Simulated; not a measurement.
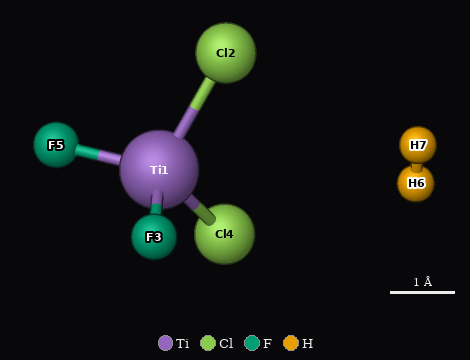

Figure 1. The starting structure (ball-and-stick view, seen at a tilt; atoms are numbered from 1 in the order of the input). Sticks mark near contacts. Bond lengths as drawn: Cl–Ti 2.19 Å, F–Ti 1.74 Å and H–H 0.77 Å.

**Run report: TiH₂Cl₂F₂, molecular dynamics (part 1 of 4)**

TiH₂Cl₂F₂, computed with RKS PBE/def2-SVP.

It belongs to a series of runs on one base structure; here: dynamics from the highest image of the converged band. Figures and captions count atoms from 1; the log counts them from 0 in places.

Input:
```yaml
crystal:
  periodic: [false, false, false]
  atoms:
    - { symbol: Ti, position_ang: [-0.127147, -0.508391, -0.153314] }
    - { symbol: Cl, position_ang: [0.043132, -0.501858, 2.026393] }
    - { symbol: F, position_ang: [1.435146, -0.796635, -0.854649] }
    - { symbol: Cl, position_ang: [-0.908509, 1.402274, -0.874368] }
    - { symbol: F, position_ang: [-1.195604, -1.787358, -0.641798] }
    - { symbol: H, position_ang: [0.831558, 3.111612, 1.420761] }
    - { symbol: H, position_ang: [1.049024, 2.730257, 2.051277] }
basis:
  gaussian: { orbitals: def2-SVP }
hamiltonian:
  xc: pbe
md:
  timestep: 0.5
  n_steps: 200
  ensemble: nve
  temperature: 100.0
  initial_velocities: maxwell_boltzmann
  seed: 5351
```

Run on 2 threads of Intel Xeon (Granite Rapids), 32 GiB of memory available, shared host.

Launch command:
```bash
dft run input.yaml --threads 2 --pin off --max-ram 3072MiB --backend cpu --events-out ev --progress --plain --runs-dir out
```

What the program printed:
```
Engine: dft, x86_64-unknown-linux-gnu
Functional definition: PBE
  parameter kappa = 0.804
  parameter beta = 0.06672455060314922
  exchange = pbe_x(kappa = kappa, mu = beta*pi^2/3)
  correlation = pbe_c(beta = beta)
1182 factors; their error is unknown
mean field evaluation 1: about -53593.8710 eV, gradient 4.8e1 eV
mean field evaluation 2: about -53396.6627 eV, gradient 3.8e2 eV
mean field evaluation 4: about -53594.1617 eV, gradient 4.0e1 eV
mean field evaluation 8: about -53597.7776 eV, gradient 1.9e-1 eV
mean field evaluation 16: about -53597.7251 eV, gradient 4.1e-4 eV
mean field -53597.72509838 eV, -1969.6800675225 hartree, gradient 5.9e-5 eV, S^2 0.000000; 0 other end points of the search recorded, 0 dependent functions left out
the calculation of the forces begins
reference -53597.72519629 eV, -1969.6800711207 hartree; 38, 38 occupied and 67, 67 virtual orbitals, 1182 factors
md step     0: t =     0.00 fs  T =   100.0 K  F+E_penalty+E_count = -53597.72509838 eV  E_kin = 0.064630 eV  conserved = -53597.66046838 eV  (28 SCF iters)
these checks for a lower state are left out or cut short: starts, cluster_reference, orbital_swaps, neighbouring_geometries, increment
1182 factors; their error is unknown
mean field -53597.72363128 eV, -1969.6800136076 hartree, gradient 8.8e-5 eV, S^2 0.000000; 0 other end points of the search recorded, 0 dependent functions left out
the calculation of the forces begins
reference -53597.72372921 eV, -1969.6800172066 hartree; 38, 38 occupied and 67, 67 virtual orbitals, 1182 factors
md step     1: t =     0.50 fs  T =    97.8 K  F+E_penalty+E_count = -53597.72363128 eV  E_kin = 0.063211 eV  conserved = -53597.66042013 eV  (29 SCF iters)
[... from here on the SCF iterations and repeated set-up lines of each step are left out, up to the last step ...]
md step     2: t =     1.00 fs  T =    92.5 K  F+E_penalty+E_count = -53597.72007318 eV  E_kin = 0.059795 eV  conserved = -53597.66027772 eV  (26 SCF iters)
md step     3: t =     1.50 fs  T =    87.4 K  F+E_penalty+E_count = -53597.71661867 eV  E_kin = 0.056482 eV  conserved = -53597.66013619 eV  (25 SCF iters)
md step     4: t =     2.00 fs  T =    85.6 K  F+E_penalty+E_count = -53597.71541790 eV  E_kin = 0.055316 eV  conserved = -53597.66010216 eV  (25 SCF iters)
md step     5: t =     2.50 fs  T =    87.9 K  F+E_penalty+E_count = -53597.71698516 eV  E_kin = 0.056783 eV  conserved = -53597.66020255 eV  (25 SCF iters)
md step     6: t =     3.00 fs  T =    92.0 K  F+E_penalty+E_count = -53597.71980254 eV  E_kin = 0.059443 eV  conserved = -53597.66035908 eV  (25 SCF iters)
md step     7: t =     3.50 fs  T =    94.4 K  F+E_penalty+E_count = -53597.72148148 eV  E_kin = 0.061023 eV  conserved = -53597.66045879 eV  (25 SCF iters)
md step     8: t =     4.00 fs  T =    92.8 K  F+E_penalty+E_count = -53597.72045125 eV  E_kin = 0.060006 eV  conserved = -53597.66044515 eV  (26 SCF iters)
md step     9: t =     4.50 fs  T =    87.5 K  F+E_penalty+E_count = -53597.71686011 eV  E_kin = 0.056520 eV  conserved = -53597.66034057 eV  (26 SCF iters)
md step    10: t =     5.00 fs  T =    80.6 K  F+E_penalty+E_count = -53597.71227961 eV  E_kin = 0.052067 eV  conserved = -53597.66021268 eV  (25 SCF iters)
md step    11: t =     5.50 fs  T =    75.1 K  F+E_penalty+E_count = -53597.70867755 eV  E_kin = 0.048548 eV  conserved = -53597.66012906 eV  (25 SCF iters)
md step    12: t =     6.00 fs  T =    73.1 K  F+E_penalty+E_count = -53597.70735391 eV  E_kin = 0.047225 eV  conserved = -53597.66012873 eV  (26 SCF iters)
md step    13: t =     6.50 fs  T =    74.4 K  F+E_penalty+E_count = -53597.70831298 eV  E_kin = 0.048101 eV  conserved = -53597.66021165 eV  (25 SCF iters)
md step    14: t =     7.00 fs  T =    77.3 K  F+E_penalty+E_count = -53597.71026607 eV  E_kin = 0.049928 eV  conserved = -53597.66033802 eV  (25 SCF iters)
md step    15: t =     7.50 fs  T =    78.6 K  F+E_penalty+E_count = -53597.71126710 eV  E_kin = 0.050826 eV  conserved = -53597.66044065 eV  (31 SCF iters)
md step    16: t =     8.00 fs  T =    76.3 K  F+E_penalty+E_count = -53597.70977722 eV  E_kin = 0.049326 eV  conserved = -53597.66045172 eV  (31 SCF iters)
md step    17: t =     8.50 fs  T =    70.2 K  F+E_penalty+E_count = -53597.70568932 eV  E_kin = 0.045340 eV  conserved = -53597.66034966 eV  (29 SCF iters)
md step    18: t =     9.00 fs  T =    62.5 K  F+E_penalty+E_count = -53597.70061130 eV  E_kin = 0.040419 eV  conserved = -53597.66019190 eV  (25 SCF iters)
md step    19: t =     9.50 fs  T =    57.0 K  F+E_penalty+E_count = -53597.69695148 eV  E_kin = 0.036860 eV  conserved = -53597.66009165 eV  (25 SCF iters)
md step    20: t =    10.00 fs  T =    55.9 K  F+E_penalty+E_count = -53597.69622690 eV  E_kin = 0.036101 eV  conserved = -53597.66012634 eV  (25 SCF iters)
md step    21: t =    10.50 fs  T =    58.2 K  F+E_penalty+E_count = -53597.69791466 eV  E_kin = 0.037647 eV  conserved = -53597.66026779 eV  (30 SCF iters)
md step    22: t =    11.00 fs  T =    61.1 K  F+E_penalty+E_count = -53597.69986648 eV  E_kin = 0.039458 eV  conserved = -53597.66040882 eV  (25 SCF iters)
md step    23: t =    11.50 fs  T =    61.0 K  F+E_penalty+E_count = -53597.69990755 eV  E_kin = 0.039452 eV  conserved = -53597.66045521 eV  (25 SCF iters)
md step    24: t =    12.00 fs  T =    57.1 K  F+E_penalty+E_count = -53597.69726817 eV  E_kin = 0.036878 eV  conserved = -53597.66039064 eV  (25 SCF iters)
md step    25: t =    12.50 fs  T =    50.5 K  F+E_penalty+E_count = -53597.69288645 eV  E_kin = 0.032621 eV  conserved = -53597.66026548 eV  (24 SCF iters)
md step    26: t =    13.00 fs  T =    44.1 K  F+E_penalty+E_count = -53597.68866912 eV  E_kin = 0.028517 eV  conserved = -53597.66015227 eV  (24 SCF iters)
md step    27: t =    13.50 fs  T =    40.6 K  F+E_penalty+E_count = -53597.68636802 eV  E_kin = 0.026261 eV  conserved = -53597.66010705 eV  (25 SCF iters)
md step    28: t =    14.00 fs  T =    41.1 K  F+E_penalty+E_count = -53597.68668775 eV  E_kin = 0.026537 eV  conserved = -53597.66015035 eV  (26 SCF iters)
md step    29: t =    14.50 fs  T =    44.4 K  F+E_penalty+E_count = -53597.68895397 eV  E_kin = 0.028692 eV  conserved = -53597.66026229 eV  (24 SCF iters)
md step    30: t =    15.00 fs  T =    48.0 K  F+E_penalty+E_count = -53597.69143470 eV  E_kin = 0.031047 eV  conserved = -53597.66038729 eV  (24 SCF iters)
md step    31: t =    15.50 fs  T =    49.2 K  F+E_penalty+E_count = -53597.69222552 eV  E_kin = 0.031773 eV  conserved = -53597.66045283 eV  (31 SCF iters)
md step    32: t =    16.00 fs  T =    46.4 K  F+E_penalty+E_count = -53597.69037369 eV  E_kin = 0.029966 eV  conserved = -53597.66040772 eV  (31 SCF iters)
md step    33: t =    16.50 fs  T =    40.8 K  F+E_penalty+E_count = -53597.68662999 eV  E_kin = 0.026363 eV  conserved = -53597.66026702 eV  (25 SCF iters)
md step    34: t =    17.00 fs  T =    35.7 K  F+E_penalty+E_count = -53597.68316600 eV  E_kin = 0.023042 eV  conserved = -53597.66012397 eV  (26 SCF iters)
md step    35: t =    17.50 fs  T =    34.1 K  F+E_penalty+E_count = -53597.68215556 eV  E_kin = 0.022069 eV  conserved = -53597.66008641 eV  (25 SCF iters)
md step    36: t =    18.00 fs  T =    37.1 K  F+E_penalty+E_count = -53597.68416611 eV  E_kin = 0.023982 eV  conserved = -53597.66018428 eV  (26 SCF iters)
md step    37: t =    18.50 fs  T =    42.4 K  F+E_penalty+E_count = -53597.68771713 eV  E_kin = 0.027376 eV  conserved = -53597.66034154 eV  (24 SCF iters)
md step    38: t =    19.00 fs  T =    46.4 K  F+E_penalty+E_count = -53597.69040876 eV  E_kin = 0.029964 eV  conserved = -53597.66044468 eV  (25 SCF iters)
md step    39: t =    19.50 fs  T =    46.7 K  F+E_penalty+E_count = -53597.69061726 eV  E_kin = 0.030182 eV  conserved = -53597.66043495 eV  (25 SCF iters)
md step    40: t =    20.00 fs  T =    43.5 K  F+E_penalty+E_count = -53597.68842878 eV  E_kin = 0.028096 eV  conserved = -53597.66033289 eV  (25 SCF iters)
md step    41: t =    20.50 fs  T =    38.9 K  F+E_penalty+E_count = -53597.68537288 eV  E_kin = 0.025167 eV  conserved = -53597.66020564 eV  (26 SCF iters)
md step    42: t =    21.00 fs  T =    36.0 K  F+E_penalty+E_count = -53597.68340516 eV  E_kin = 0.023284 eV  conserved = -53597.66012122 eV  (25 SCF iters)
md step    43: t =    21.50 fs  T =    36.7 K  F+E_penalty+E_count = -53597.68383686 eV  E_kin = 0.023717 eV  conserved = -53597.66011971 eV  (25 SCF iters)
md step    44: t =    22.00 fs  T =    41.0 K  F+E_penalty+E_count = -53597.68669148 eV  E_kin = 0.026490 eV  conserved = -53597.66020194 eV  (25 SCF iters)
md step    45: t =    22.50 fs  T =    47.0 K  F+E_penalty+E_count = -53597.69069103 eV  E_kin = 0.030362 eV  conserved = -53597.66032942 eV  (30 SCF iters)
md step    46: t =    23.00 fs  T =    51.7 K  F+E_penalty+E_count = -53597.69387510 eV  E_kin = 0.033440 eV  conserved = -53597.66043478 eV  (25 SCF iters)
md step    47: t =    23.50 fs  T =    52.9 K  F+E_penalty+E_count = -53597.69466092 eV  E_kin = 0.034211 eV  conserved = -53597.66045008 eV  (31 SCF iters)
md step    48: t =    24.00 fs  T =    50.3 K  F+E_penalty+E_count = -53597.69287622 eV  E_kin = 0.032524 eV  conserved = -53597.66035184 eV  (31 SCF iters)
md step    49: t =    24.50 fs  T =    46.2 K  F+E_penalty+E_count = -53597.69007140 eV  E_kin = 0.029876 eV  conserved = -53597.66019534 eV  (26 SCF iters)
md step    50: t =    25.00 fs  T =    44.2 K  F+E_penalty+E_count = -53597.68863645 eV  E_kin = 0.028543 eV  conserved = -53597.66009332 eV  (25 SCF iters)
md step    51: t =    25.50 fs  T =    46.4 K  F+E_penalty+E_count = -53597.69011487 eV  E_kin = 0.029990 eV  conserved = -53597.66012533 eV  (25 SCF iters)
md step    52: t =    26.00 fs  T =    52.2 K  F+E_penalty+E_count = -53597.69402273 eV  E_kin = 0.033757 eV  conserved = -53597.66026619 eV  (25 SCF iters)
md step    53: t =    26.50 fs  T =    58.5 K  F+E_penalty+E_count = -53597.69821957 eV  E_kin = 0.037810 eV  conserved = -53597.66040971 eV  (25 SCF iters)
md step    54: t =    27.00 fs  T =    61.9 K  F+E_penalty+E_count = -53597.70049183 eV  E_kin = 0.040032 eV  conserved = -53597.66046022 eV  (25 SCF iters)
md step    55: t =    27.50 fs  T =    61.3 K  F+E_penalty+E_count = -53597.70000560 eV  E_kin = 0.039606 eV  conserved = -53597.66039911 eV  (25 SCF iters)
md step    56: t =    28.00 fs  T =    57.8 K  F+E_penalty+E_count = -53597.69764310 eV  E_kin = 0.037368 eV  conserved = -53597.66027554 eV  (25 SCF iters)
md step    57: t =    28.50 fs  T =    54.3 K  F+E_penalty+E_count = -53597.69528415 eV  E_kin = 0.035122 eV  conserved = -53597.66016192 eV  (26 SCF iters)
md step    58: t =    29.00 fs  T =    53.5 K  F+E_penalty+E_count = -53597.69468560 eV  E_kin = 0.034570 eV  conserved = -53597.66011525 eV  (25 SCF iters)
md step    59: t =    29.50 fs  T =    56.4 K  F+E_penalty+E_count = -53597.69657711 eV  E_kin = 0.036420 eV  conserved = -53597.66015665 eV  (25 SCF iters)
md step    60: t =    30.00 fs  T =    62.0 K  F+E_penalty+E_count = -53597.70031402 eV  E_kin = 0.040046 eV  conserved = -53597.66026758 eV  (26 SCF iters)
md step    61: t =    30.50 fs  T =    67.7 K  F+E_penalty+E_count = -53597.70417933 eV  E_kin = 0.043786 eV  conserved = -53597.66039344 eV  (25 SCF iters)
md step    62: t =    31.00 fs  T =    70.9 K  F+E_penalty+E_count = -53597.70625451 eV  E_kin = 0.045793 eV  conserved = -53597.66046188 eV  (32 SCF iters)
md step    63: t =    31.50 fs  T =    69.8 K  F+E_penalty+E_count = -53597.70554158 eV  E_kin = 0.045121 eV  conserved = -53597.66042050 eV  (32 SCF iters)
md step    64: t =    32.00 fs  T =    65.7 K  F+E_penalty+E_count = -53597.70273457 eV  E_kin = 0.042453 eV  conserved = -53597.66028199 eV  (26 SCF iters)
md step    65: t =    32.50 fs  T =    61.6 K  F+E_penalty+E_count = -53597.69997328 eV  E_kin = 0.039836 eV  conserved = -53597.66013763 eV  (25 SCF iters)
md step    66: t =    33.00 fs  T =    60.9 K  F+E_penalty+E_count = -53597.69945261 eV  E_kin = 0.039357 eV  conserved = -53597.66009592 eV  (25 SCF iters)
md step    67: t =    33.50 fs  T =    64.4 K  F+E_penalty+E_count = -53597.70180204 eV  E_kin = 0.041612 eV  conserved = -53597.66019015 eV  (26 SCF iters)
md step    68: t =    34.00 fs  T =    70.0 K  F+E_penalty+E_count = -53597.70559569 eV  E_kin = 0.045249 eV  conserved = -53597.66034704 eV  (29 SCF iters)
md step    69: t =    34.50 fs  T =    74.2 K  F+E_penalty+E_count = -53597.70843997 eV  E_kin = 0.047987 eV  conserved = -53597.66045303 eV  (25 SCF iters)
md step    70: t =    35.00 fs  T =    74.6 K  F+E_penalty+E_count = -53597.70866941 eV  E_kin = 0.048223 eV  conserved = -53597.66044682 eV  (25 SCF iters)
md step    71: t =    35.50 fs  T =    71.1 K  F+E_penalty+E_count = -53597.70631522 eV  E_kin = 0.045968 eV  conserved = -53597.66034681 eV  (25 SCF iters)
md step    72: t =    36.00 fs  T =    66.0 K  F+E_penalty+E_count = -53597.70287349 eV  E_kin = 0.042654 eV  conserved = -53597.66021917 eV  (25 SCF iters)
md step    73: t =    36.50 fs  T =    62.2 K  F+E_penalty+E_count = -53597.70030423 eV  E_kin = 0.040172 eV  conserved = -53597.66013248 eV  (25 SCF iters)
md step    74: t =    37.00 fs  T =    61.6 K  F+E_penalty+E_count = -53597.69995608 eV  E_kin = 0.039829 eV  conserved = -53597.66012742 eV  (26 SCF iters)
md step    75: t =    37.50 fs  T =    64.5 K  F+E_penalty+E_count = -53597.70190773 eV  E_kin = 0.041701 eV  conserved = -53597.66020645 eV  (26 SCF iters)
md step    76: t =    38.00 fs  T =    69.0 K  F+E_penalty+E_count = -53597.70493060 eV  E_kin = 0.044598 eV  conserved = -53597.66033251 eV  (25 SCF iters)
md step    77: t =    38.50 fs  T =    72.2 K  F+E_penalty+E_count = -53597.70708493 eV  E_kin = 0.046646 eV  conserved = -53597.66043926 eV  (31 SCF iters)
md step    78: t =    39.00 fs  T =    71.6 K  F+E_penalty+E_count = -53597.70676554 eV  E_kin = 0.046307 eV  conserved = -53597.66045825 eV  (31 SCF iters)
md step    79: t =    39.50 fs  T =    67.1 K  F+E_penalty+E_count = -53597.70374310 eV  E_kin = 0.043379 eV  conserved = -53597.66036363 eV  (31 SCF iters)
md step    80: t =    40.00 fs  T =    60.8 K  F+E_penalty+E_count = -53597.69951423 eV  E_kin = 0.039307 eV  conserved = -53597.66020731 eV  (25 SCF iters)
md step    81: t =    40.50 fs  T =    56.3 K  F+E_penalty+E_count = -53597.69646797 eV  E_kin = 0.036367 eV  conserved = -53597.66010077 eV  (26 SCF iters)
md step    82: t =    41.00 fs  T =    55.8 K  F+E_penalty+E_count = -53597.69621708 eV  E_kin = 0.036091 eV  conserved = -53597.66012635 eV  (26 SCF iters)
md step    83: t =    41.50 fs  T =    59.0 K  F+E_penalty+E_count = -53597.69837529 eV  E_kin = 0.038112 eV  conserved = -53597.66026348 eV  (26 SCF iters)
md step    84: t =    42.00 fs  T =    62.6 K  F+E_penalty+E_count = -53597.70086006 eV  E_kin = 0.040452 eV  conserved = -53597.66040809 eV  (25 SCF iters)
md step    85: t =    42.50 fs  T =    63.4 K  F+E_penalty+E_count = -53597.70144374 eV  E_kin = 0.040981 eV  conserved = -53597.66046265 eV  (25 SCF iters)
md step    86: t =    43.00 fs  T =    60.1 K  F+E_penalty+E_count = -53597.69923183 eV  E_kin = 0.038827 eV  conserved = -53597.66040517 eV  (25 SCF iters)
md step    87: t =    43.50 fs  T =    53.8 K  F+E_penalty+E_count = -53597.69505042 eV  E_kin = 0.034768 eV  conserved = -53597.66028246 eV  (25 SCF iters)
md step    88: t =    44.00 fs  T =    47.3 K  F+E_penalty+E_count = -53597.69076486 eV  E_kin = 0.030598 eV  conserved = -53597.66016654 eV  (26 SCF iters)
md step    89: t =    44.50 fs  T =    43.4 K  F+E_penalty+E_count = -53597.68816701 eV  E_kin = 0.028052 eV  conserved = -53597.66011511 eV  (26 SCF iters)
md step    90: t =    45.00 fs  T =    43.2 K  F+E_penalty+E_count = -53597.68805769 eV  E_kin = 0.027906 eV  conserved = -53597.66015146 eV  (26 SCF iters)
md step    91: t =    45.50 fs  T =    45.8 K  F+E_penalty+E_count = -53597.68987072 eV  E_kin = 0.029612 eV  conserved = -53597.66025883 eV  (29 SCF iters)
md step    92: t =    46.00 fs  T =    48.8 K  F+E_penalty+E_count = -53597.69194366 eV  E_kin = 0.031559 eV  conserved = -53597.66038437 eV  (25 SCF iters)
md step    93: t =    46.50 fs  T =    49.4 K  F+E_penalty+E_count = -53597.69236095 eV  E_kin = 0.031905 eV  conserved = -53597.66045631 eV  (31 SCF iters)
md step    94: t =    47.00 fs  T =    45.9 K  F+E_penalty+E_count = -53597.69006979 eV  E_kin = 0.029649 eV  conserved = -53597.66042045 eV  (31 SCF iters)
md step    95: t =    47.50 fs  T =    39.3 K  F+E_penalty+E_count = -53597.68568221 eV  E_kin = 0.025397 eV  conserved = -53597.66028503 eV  (26 SCF iters)
md step    96: t =    48.00 fs  T =    32.7 K  F+E_penalty+E_count = -53597.68129400 eV  E_kin = 0.021156 eV  conserved = -53597.66013777 eV  (26 SCF iters)
md step    97: t =    48.50 fs  T =    29.5 K  F+E_penalty+E_count = -53597.67914606 eV  E_kin = 0.019058 eV  conserved = -53597.66008817 eV  (26 SCF iters)
md step    98: t =    49.00 fs  T =    30.7 K  F+E_penalty+E_count = -53597.67998804 eV  E_kin = 0.019813 eV  conserved = -53597.66017514 eV  (26 SCF iters)
md step    99: t =    49.50 fs  T =    34.3 K  F+E_penalty+E_count = -53597.68250473 eV  E_kin = 0.022175 eV  conserved = -53597.66033003 eV  (25 SCF iters)
md step   100: t =    50.00 fs  T =    37.0 K  F+E_penalty+E_count = -53597.68432986 eV  E_kin = 0.023889 eV  conserved = -53597.66044058 eV  (25 SCF iters)
md step   101: t =    50.50 fs  T =    36.0 K  F+E_penalty+E_count = -53597.68373472 eV  E_kin = 0.023294 eV  conserved = -53597.66044043 eV  (25 SCF iters)
md step   102: t =    51.00 fs  T =    31.4 K  F+E_penalty+E_count = -53597.68065920 eV  E_kin = 0.020315 eV  conserved = -53597.66034414 eV  (25 SCF iters)
md step   103: t =    51.50 fs  T =    25.3 K  F+E_penalty+E_count = -53597.67654141 eV  E_kin = 0.016325 eV  conserved = -53597.66021633 eV  (25 SCF iters)
md step   104: t =    52.00 fs  T =    20.5 K  F+E_penalty+E_count = -53597.67334548 eV  E_kin = 0.013220 eV  conserved = -53597.66012553 eV  (25 SCF iters)
md step   105: t =    52.50 fs  T =    19.1 K  F+E_penalty+E_count = -53597.67248142 eV  E_kin = 0.012367 eV  conserved = -53597.66011490 eV  (24 SCF iters)
md step   106: t =    53.00 fs  T =    21.5 K  F+E_penalty+E_count = -53597.67411508 eV  E_kin = 0.013926 eV  conserved = -53597.66018912 eV  (25 SCF iters)
```

Timing: the PBE/def2-SVP dynamics run behind this (7 atoms in its input) took 4.1 min of wall time on 2 threads of Intel Xeon 6975P-C (Granite Rapids). The machine was shared, and the program was a development build.
